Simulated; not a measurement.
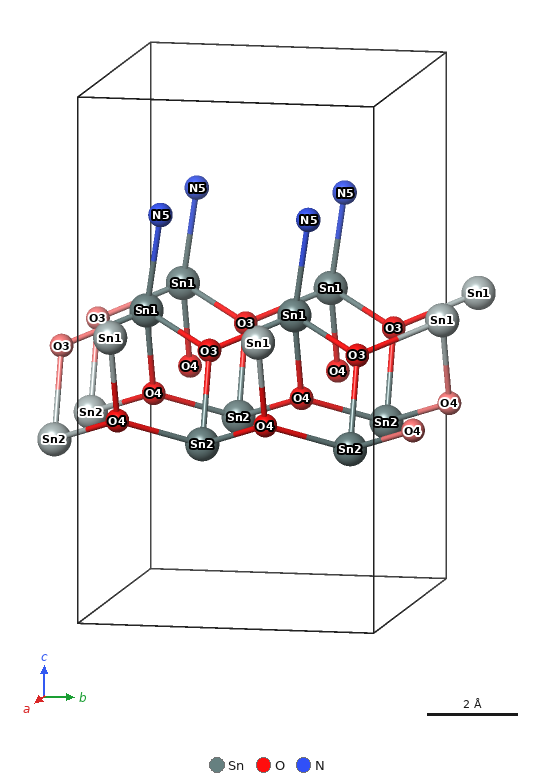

*The structure (ball-and-stick view of the 2 × 2 repeat of the cell, with the vacuum cut short, seen slightly off an axis; neighbours outside the cell are drawn fainter; atoms are numbered from 1 in the order of the input).*

## Sn2NO2: single-point calculation (part 1 of 2)

System: Sn2NO2 (slab, 5 atoms in the cell).
Method: DFT PBE+D3(BJ), scalar-relativistic, plane waves, PAW, PAW set soft_1, spin-polarised.

Figures and captions count atoms from 1; the log counts them from 0 in places.

### Input file
```yaml
crystal:
  lattice:
    - [3.935969795, 0.0, 0.0]
    - [0.0, 3.3768435155, 0.0]
    - [0.0, 0.0, 19.664022116]
  atoms:
    - { symbol: Sn, position: [0.1287884791, 0.25, 0.3388941528] }
    - { symbol: Sn, position: [0.6287884791, 0.75, 0.2034171837] }
    - { symbol: O, position: [0.4312115209, 0.75, 0.3050244387] }
    - { symbol: O, position: [0.9312115209, 0.25, 0.2372868979] }
    - { symbol: "N", position: [0.2537884791, 0.375, 0.4533163187], spin: 3.0 }
basis:
  ecutwfc: 420
kpoints:
  mp_grid: { grid: [7, 8, 1] }
hamiltonian:
  xc: pbe
  pseudopotentials: { kind: paw, paw: { folder: soft_1 } }
  dispersion: d3bj
scf:
  occupations: { method: gaussian, width: 0.05 }
output:
  forces: true
  eigenvalues: true
  populations: true
  write_density: true
  write_potential: true
  elf: true
  volumetric_format: npy
magnetization:
  spin_polarized: true
efield:
  axis: 3
  dipole_correction: true
  ramp_width: 0.04
```

Launched with:
```bash
dft run input.yaml --threads 1 --pin off --max-ram 3072MiB --backend cpu --events-out ev --progress --plain --runs-dir out
```

### The program's output
```
Engine: dft, aarch64-unknown-linux-gnu
Pseudopotentials: kind: paw
Pseudopotential: Sn, paw, valence charge 14, recommended cutoff 420 eV (normal), [file]
Pseudopotential: O, paw, valence charge 6, recommended cutoff 420 eV (normal), [file]
Pseudopotential: N, paw, valence charge 5, recommended cutoff 420 eV (normal), [file]
Functional definition: PBE
  parameter kappa = 0.804
  parameter beta = 0.06672455060314922
  exchange = pbe_x(kappa = kappa, mu = beta*pi^2/3)
  correlation = pbe_c(beta = beta)
Crystal: 5 atoms, lattice volume = 261.358 Å³
Basis set: ecut = 420 eV, 5139 PW (Γ), exchange–correlation on 54×48×270 points (8 copies of the dense FFT grid, shifted against one another)
Bands: 29, of which v1, the nominal top of the filled ones, is band 23 counted from 1 (22 counted from 0)
Symmetry: 1 space group operations
k-points: 29 of 56 (time reversal used)
Non-local potential: Sn, projectors of the file, l = 0: 2, l = 1: 2, l = 2: 2, l = 3: 1
Non-local potential: O, projectors of the file, l = 0: 2, l = 1: 2, l = 2: 1
Non-local potential: N, projectors of the file, l = 0: 2, l = 1: 2, l = 2: 1
PAW form: soft (Blöchl's): semilocal exchange-correlation on the pseudo side does not see the compensation charge
PAW one-centre angular grid: Sn, 590 points (default); XC on 64 Gauss nodes
PAW one-centre angular grid: O, 110 points (default); XC on 64 Gauss nodes
PAW one-centre angular grid: N, 110 points (default); XC on 64 Gauss nodes
Initial density: superposition of atomic densities (neutral atoms: chi_scale 0, normalization atom)
Starting moments: Σ|m| = 3 μB on 1 of 5 sites
Initial wavefunctions: pseudopotential atomic-orbital guess
Functional: x = pbe(κ = 0.804, μ = 0.2195149727645171), c = pbe(β = 0.06672455060314922)
SCF iter   1: F=—  HF=-13566.571601 eV  |F-HF|=—  |Δ(HF+E_count)|=         —  Δρ=3.75e-2 (↑3.75e-2 ↓3.65e-2)  dr2=1.62e1  dr2_m=1.08e-1  M=2.838 μB ∫|m|=2.854 μB  β_m=0.30  ethr=3.10e-3  p=0.000 e·Å  D=3.38e-7 V/Å  ΔV_dip=-0.00 eV  dr2_dipole=2.11e-2  V_vac-E_F(+/−)=6.29/6.29 eV  ⟨swp⟩=7.9  Hψ=8137  notcnv=0
efield: sawtooth ramp at fractional position 0.8084 (placed from the atoms, in the widest stretch of the axis that holds none; the zero of the levels goes with the place), width 0.0400; the density the first Hamiltonian is built on has a dipole p = 0.000 e·Å; the dipole correction subtracts the counter field D = 3.38e-7 V/Å, which shifts the + side's vacuum level by -0.00 eV against the − side's; the planar-averaged density in the ramp window peaks in size at 7.4e-7 e/Å³
preconditioner: auto → LDOS  [metal: Δε(μ)=0.046 eV  Ē_g=17.154 eV  σ=0.050 eV  W_gap=0.43  n_scr=36 (ndim 8)  ℏωp=15.4 eV  f_vac=0.598  D(μ)=1.49/eV (n_scr^D=6)]
spin=Collinear: LDOS preconditioning applied to the charge; magnetization (m = ρ↑ − ρ↓) channel mixes plain (no charge-response kernel on spin).
SCF iter   2: F=—  HF=-13563.417327 eV  |F-HF|=—  |Δ(HF+E_count)|=    3.15e0  Δρ=1.64e-2 (↑1.48e-2 ↓1.64e-2)  dr2=3.13e0  dr2_m=9.54e-2  M=2.687 μB ∫|m|=2.719 μB  β_m=0.30  ethr=3.10e-3  p=-0.161 e·Å  D=-1.11e-1 V/Å  ΔV_dip=2.19 eV  dr2_dipole=2.08e-2  V_vac-E_F(+/−)=6.20/4.01 eV  ⟨swp⟩=3.1  Hψ=3456  notcnv=0  defer=110  κ⁻¹=1.0e0(r=1)
SCF iter   3: F=—  HF=-13563.011070 eV  |F-HF|=—  |Δ(HF+E_count)|=   4.06e-1  Δρ=1.22e-2 (↑7.99e-3 ↓1.22e-2)  dr2=1.32e0  dr2_m=9.75e-2  M=2.443 μB ∫|m|=2.507 μB  β_m=0.30  ethr=3.10e-3  p=-0.208 e·Å  D=-1.44e-1 V/Å  ΔV_dip=2.83 eV  dr2_dipole=1.90e-2  V_vac-E_F(+/−)=6.12/3.28 eV  ⟨swp⟩=2.2  Hψ=2838  notcnv=0  defer=115  κ⁻¹=1.6e-2(r=2)
SCF iter   4: F=—  HF=-13562.955472 eV  |F-HF|=—  |Δ(HF+E_count)|=   5.56e-2  Δρ=9.98e-3 (↑5.78e-3 ↓9.98e-3)  dr2=9.60e-1  dr2_m=7.18e-2  M=2.315 μB ∫|m|=2.398 μB  β_m=0.30  ethr=2.93e-3  p=-0.177 e·Å  D=-1.22e-1 V/Å  ΔV_dip=2.40 eV  dr2_dipole=3.76e-3  V_vac-E_F(+/−)=6.11/3.71 eV  ⟨swp⟩=2.2  Hψ=1962  notcnv=0  defer=115  κ⁻¹=1.4e-3(r=3)
SCF iter   5: F=—  HF=-13562.919427 eV  |F-HF|=—  |Δ(HF+E_count)|=   3.60e-2  Δρ=8.34e-3 (↑6.13e-3 ↓8.34e-3)  dr2=8.28e-1  dr2_m=3.52e-2  M=2.346 μB ∫|m|=2.417 μB  β_m=0.30  ethr=2.13e-3  p=-0.219 e·Å  D=-1.52e-1 V/Å  ΔV_dip=2.98 eV  dr2_dipole=4.87e-3  V_vac-E_F(+/−)=6.12/3.14 eV  ⟨swp⟩=3.0  Hψ=2539  notcnv=0  defer=116  κ⁻¹=8.3e-4(r=4)
SCF iter   6: F=—  HF=-13562.799776 eV  |F-HF|=—  |Δ(HF+E_count)|=   1.20e-1  Δρ=3.52e-3 (↑3.14e-3 ↓3.52e-3)  dr2=8.37e-2  dr2_m=9.19e-3  M=2.480 μB ∫|m|=2.530 μB  β_m=1.00  ethr=1.84e-3  p=-0.176 e·Å  D=-1.22e-1 V/Å  ΔV_dip=2.40 eV  dr2_dipole=9.64e-5  V_vac-E_F(+/−)=6.23/3.83 eV  ⟨swp⟩=2.6  Hψ=2327  notcnv=0  defer=109  κ⁻¹=3.1e-4(r=5)
SCF iter   7: F=—  HF=-13562.802132 eV  |F-HF|=—  |Δ(HF+E_count)|=   2.36e-3  Δρ=1.29e-3 (↑1.29e-3 ↓1.11e-3)  dr2=1.32e-2  dr2_m=8.39e-4  M=2.510 μB ∫|m|=2.560 μB  β_m=1.00  ethr=1.86e-4  p=-0.163 e·Å  D=-1.13e-1 V/Å  ΔV_dip=2.22 eV  dr2_dipole=3.22e-3  V_vac-E_F(+/−)=6.31/4.09 eV  ⟨swp⟩=3.3  Hψ=2785  notcnv=0  defer=108  κ⁻¹=1.0e-4(r=6)
SCF iter   8: F=—  HF=-13562.806031 eV  |F-HF|=—  |Δ(HF+E_count)|=   3.90e-3  Δρ=1.16e-3 (↑1.16e-3 ↓8.42e-4)  dr2=9.24e-3  dr2_m=5.21e-4  M=2.556 μB ∫|m|=2.602 μB  β_m=1.00  ethr=2.94e-5  p=-0.162 e·Å  D=-1.12e-1 V/Å  ΔV_dip=2.21 eV  dr2_dipole=1.62e-3  V_vac-E_F(+/−)=6.35/4.14 eV  ⟨swp⟩=2.4  Hψ=2270  notcnv=0  defer=109  κ⁻¹=2.8e-5(r=7)
SCF iter   9: F=—  HF=-13562.806514 eV  |F-HF|=—  |Δ(HF+E_count)|=   4.83e-4  Δρ=4.74e-4 (↑4.51e-4 ↓4.74e-4)  dr2=1.29e-3  dr2_m=3.28e-4  M=2.593 μB ∫|m|=2.637 μB  β_m=1.00  ethr=2.05e-5  p=-0.171 e·Å  D=-1.18e-1 V/Å  ΔV_dip=2.32 eV  dr2_dipole=4.09e-5  V_vac-E_F(+/−)=6.37/4.05 eV  ⟨swp⟩=2.2  Hψ=2269  notcnv=0  defer=109  κ⁻¹=6.4e-6(r=8)
SCF iter  10: F=—  HF=-13562.806665 eV  |F-HF|=—  |Δ(HF+E_count)|=   1.51e-4  Δρ=3.44e-4 (↑3.44e-4 ↓3.39e-4)  dr2=1.32e-3  dr2_m=1.01e-4  M=2.612 μB ∫|m|=2.656 μB  β_m=1.00  ethr=2.87e-6  p=-0.171 e·Å  D=-1.18e-1 V/Å  ΔV_dip=2.32 eV  dr2_dipole=2.08e-4  V_vac-E_F(+/−)=6.36/4.04 eV  ⟨swp⟩=2.2  Hψ=2267  notcnv=0  defer=108  κ⁻¹=2.3e-5(r=8)
SCF iter  11: F=—  HF=-13562.806833 eV  |F-HF|=—  |Δ(HF+E_count)|=   1.68e-4  Δρ=4.42e-4 (↑4.32e-4 ↓4.42e-4)  dr2=2.96e-3  dr2_m=1.14e-4  M=2.632 μB ∫|m|=2.675 μB  β_m=1.00  ethr=2.87e-6  p=-0.171 e·Å  D=-1.18e-1 V/Å  ΔV_dip=2.33 eV  dr2_dipole=5.62e-4  V_vac-E_F(+/−)=6.36/4.03 eV  ⟨swp⟩=1.0  Hψ=1626  notcnv=0  defer=108  κ⁻¹=1.3e-5(r=8)
SCF iter  12: F=—  HF=-13562.806980 eV  |F-HF|=—  |Δ(HF+E_count)|=   1.48e-4  Δρ=5.22e-4 (↑5.06e-4 ↓5.22e-4)  dr2=4.53e-3  dr2_m=1.01e-4  M=2.649 μB ∫|m|=2.691 μB  β_m=1.00  ethr=2.87e-6  p=-0.171 e·Å  D=-1.18e-1 V/Å  ΔV_dip=2.32 eV  dr2_dipole=8.87e-4  V_vac-E_F(+/−)=6.36/4.03 eV  ⟨swp⟩=1.0  Hψ=1581  notcnv=0  defer=108  κ⁻¹=1.3e-5(r=8)
SCF iter  13: F=—  HF=-13562.807180 eV  |F-HF|=—  |Δ(HF+E_count)|=   2.00e-4  Δρ=6.19e-4 (↑5.53e-4 ↓6.19e-4)  dr2=7.39e-3  dr2_m=1.17e-4  M=2.668 μB ∫|m|=2.709 μB  β_m=1.00  ethr=2.87e-6  p=-0.171 e·Å  D=-1.18e-1 V/Å  ΔV_dip=2.33 eV  dr2_dipole=1.47e-3  V_vac-E_F(+/−)=6.36/4.03 eV  ⟨swp⟩=1.3  Hψ=1599  notcnv=0  defer=108  κ⁻¹=5.1e-6(r=8)
SCF iter  14: F=—  HF=-13562.807369 eV  |F-HF|=—  |Δ(HF+E_count)|=   1.89e-4  Δρ=7.37e-4 (↑6.74e-4 ↓7.37e-4)  dr2=1.09e-2  dr2_m=1.36e-4  M=2.688 μB ∫|m|=2.729 μB  β_m=1.00  ethr=2.87e-6  p=-0.171 e·Å  D=-1.18e-1 V/Å  ΔV_dip=2.32 eV  dr2_dipole=2.16e-3  V_vac-E_F(+/−)=6.36/4.03 eV  ⟨swp⟩=1.0  Hψ=1581  notcnv=0  defer=108  κ⁻¹=7.0e-6(r=8)
SCF iter  15: F=—  HF=-13562.807922 eV  |F-HF|=—  |Δ(HF+E_count)|=   5.53e-4  Δρ=9.65e-4 (↑8.75e-4 ↓9.65e-4)  dr2=1.88e-2  dr2_m=2.58e-4  M=2.716 μB ∫|m|=2.756 μB  β_m=1.00  ethr=2.87e-6  p=-0.171 e·Å  D=-1.19e-1 V/Å  ΔV_dip=2.33 eV  dr2_dipole=3.78e-3  V_vac-E_F(+/−)=6.36/4.03 eV  ⟨swp⟩=1.0  Hψ=1581  notcnv=0  defer=108  κ⁻¹=4.0e-5(r=8)
SCF iter  16: F=—  HF=-13562.807854 eV  |F-HF|=—  |Δ(HF+E_count)|=   6.81e-5  Δρ=1.01e-3 (↑9.60e-4 ↓1.01e-3)  dr2=2.24e-2  dr2_m=1.79e-4  M=2.737 μB ∫|m|=2.776 μB  β_m=1.20  ethr=2.87e-6  p=-0.170 e·Å  D=-1.18e-1 V/Å  ΔV_dip=2.32 eV  dr2_dipole=4.51e-3  V_vac-E_F(+/−)=6.35/4.03 eV  ⟨swp⟩=1.3  Hψ=1623  notcnv=0  defer=108
Mixer restart at iter 16: flushing history
spin-set hold released at iteration 16 (site moments' squared step at or under half its running peak, from the soft ceiling on): the magnetisation degrees of freedom join the quasi-Newton model from the next iteration; the mixer history was flushed
SCF iter  17: F=—  HF=-13562.807221 eV  |F-HF|=—  |Δ(HF+E_count)|=   6.34e-4  Δρ=9.22e-4 (↑8.11e-4 ↓9.22e-4)  dr2=2.42e-2  dr2_m=3.89e-5  M=2.754 μB ∫|m|=2.793 μB  β_m=0.65  ethr=2.87e-6  p=-0.169 e·Å  D=-1.17e-1 V/Å  ΔV_dip=2.31 eV  dr2_dipole=5.12e-3  V_vac-E_F(+/−)=6.34/4.04 eV  ⟨swp⟩=2.0  Hψ=2183  notcnv=0  defer=108
density mixer auto → msr1: a metal under ldos (density of states about μ 0.48 of a free-electron gas's, 36 screened modes)
SCF iter  18: F=—  HF=-13562.805769 eV  |F-HF|=—  |Δ(HF+E_count)|=   1.45e-3  Δρ=6.20e-4 (↑6.20e-4 ↓4.49e-4)  dr2=1.30e-2  dr2_m=5.51e-5  M=2.731 μB ∫|m|=2.772 μB  β_m=0.68  ethr=2.87e-6  p=-0.167 e·Å  D=-1.16e-1 V/Å  ΔV_dip=2.27 eV  dr2_dipole=2.87e-3  V_vac-E_F(+/−)=6.32/4.04 eV  ⟨swp⟩=1.8  Hψ=1978  notcnv=0  defer=108
SCF iter  19: F=—  HF=-13562.806410 eV  |F-HF|=—  |Δ(HF+E_count)|=   6.41e-4  Δρ=3.71e-4 (↑3.14e-4 ↓3.71e-4)  dr2=2.20e-4  dr2_m=1.64e-4  M=2.614 μB ∫|m|=2.661 μB  β_m=0.91  ethr=2.87e-6  p=-0.167 e·Å  D=-1.16e-1 V/Å  ΔV_dip=2.27 eV  dr2_dipole=5.31e-6  V_vac-E_F(+/−)=6.32/4.05 eV  ⟨swp⟩=2.0  Hψ=2313  notcnv=0  defer=107
SCF iter  20: F=—  HF=-13562.806780 eV  |F-HF|=—  |Δ(HF+E_count)|=   3.70e-4  Δρ=1.80e-4 (↑9.35e-5 ↓1.80e-4)  dr2=2.56e-4  dr2_m=2.71e-5  M=2.590 μB ∫|m|=2.637 μB  β_m=0.96  ethr=4.90e-7  p=-0.169 e·Å  D=-1.17e-1 V/Å  ΔV_dip=2.30 eV  dr2_dipole=5.52e-5  V_vac-E_F(+/−)=6.34/4.05 eV  ⟨swp⟩=2.3  Hψ=2986  notcnv=0  defer=106
SCF iter  21: F=—  HF=-13562.806781 eV  |F-HF|=—  |Δ(HF+E_count)|=   8.37e-7  Δρ=1.09e-4 (↑6.43e-5 ↓1.09e-4)  dr2=1.14e-4  dr2_m=1.01e-5  M=2.591 μB ∫|m|=2.638 μB  β_m=0.82  ethr=4.90e-7  p=-0.169 e·Å  D=-1.17e-1 V/Å  ΔV_dip=2.31 eV  dr2_dipole=2.07e-5  V_vac-E_F(+/−)=6.35/4.04 eV  ⟨swp⟩=2.4  Hψ=2794  notcnv=0  defer=106
SCF iter  22: F=—  HF=-13562.806774 eV  |F-HF|=—  |Δ(HF+E_count)|=   6.85e-6  Δρ=5.47e-5 (↑3.27e-5 ↓5.47e-5)  dr2=2.22e-5  dr2_m=2.77e-6  M=2.593 μB ∫|m|=2.640 μB  β_m=0.91  ethr=2.53e-7  p=-0.170 e·Å  D=-1.18e-1 V/Å  ΔV_dip=2.31 eV  dr2_dipole=4.33e-6  V_vac-E_F(+/−)=6.35/4.04 eV  ⟨swp⟩=2.4  Hψ=2880  notcnv=0  defer=106
SCF iter  23: F=—  HF=-13562.806840 eV  |F-HF|=—  |Δ(HF+E_count)|=   6.54e-5  Δρ=1.37e-5 (↑7.76e-6 ↓1.37e-5)  dr2=1.44e-6  dr2_m=1.16e-7  M=2.593 μB ∫|m|=2.640 μB  β_m=0.86  ethr=4.94e-8  p=-0.170 e·Å  D=-1.18e-1 V/Å  ΔV_dip=2.32 eV  dr2_dipole=6.01e-8  V_vac-E_F(+/−)=6.36/4.04 eV  ⟨swp⟩=2.3  Hψ=2225  notcnv=0  defer=106
SCF iter  24: F=—  HF=-13562.806840 eV  |F-HF|=—  |Δ(HF+E_count)|=   3.62e-7  Δρ=4.97e-6 (↑3.95e-6 ↓4.97e-6)  dr2=1.79e-7  dr2_m=1.66e-8  M=2.593 μB ∫|m|=2.640 μB  β_m=0.80  ethr=3.21e-9  p=-0.170 e·Å  D=-1.18e-1 V/Å  ΔV_dip=2.32 eV  dr2_dipole=3.87e-9  V_vac-E_F(+/−)=6.36/4.04 eV  ⟨swp⟩=2.2  Hψ=2872  notcnv=0  defer=106
SCF iter  25: F=-13562.806840 eV  HF=-13562.806840 eV  |F-HF|=3.96e-8  |Δ(HF+E_count)|=   1.76e-7  Δρ=1.35e-6 (↑9.15e-7 ↓1.35e-6)  dr2=7.48e-9  dr2_m=1.91e-9  M=2.593 μB ∫|m|=2.640 μB  ethr=2.22e-10  p=-0.170 e·Å  D=-1.18e-1 V/Å  ΔV_dip=2.32 eV  dr2_dipole=8.79e-12  V_vac-E_F(+/−)=6.36/4.04 eV  ⟨swp⟩=20.6  Hψ=15052  notcnv=0
SCF 1 converged in 25 iterations: F = -13562.806840 eV  dr2 = 7.48e-9
  greatest PAW one-centre occupation: 0.994 electrons in one spin orbital (limit 2), on the Sn atom at site 0 (counted from 0), in its partial waves of l = 2
```

Timing: the PBE+D3(BJ) single point behind this (5 atoms in its input) took 83 s of wall time on one thread of Arm Neoverse V2, with a peak memory of 0.6 GiB. The host was shared with other jobs. The program was a development build.
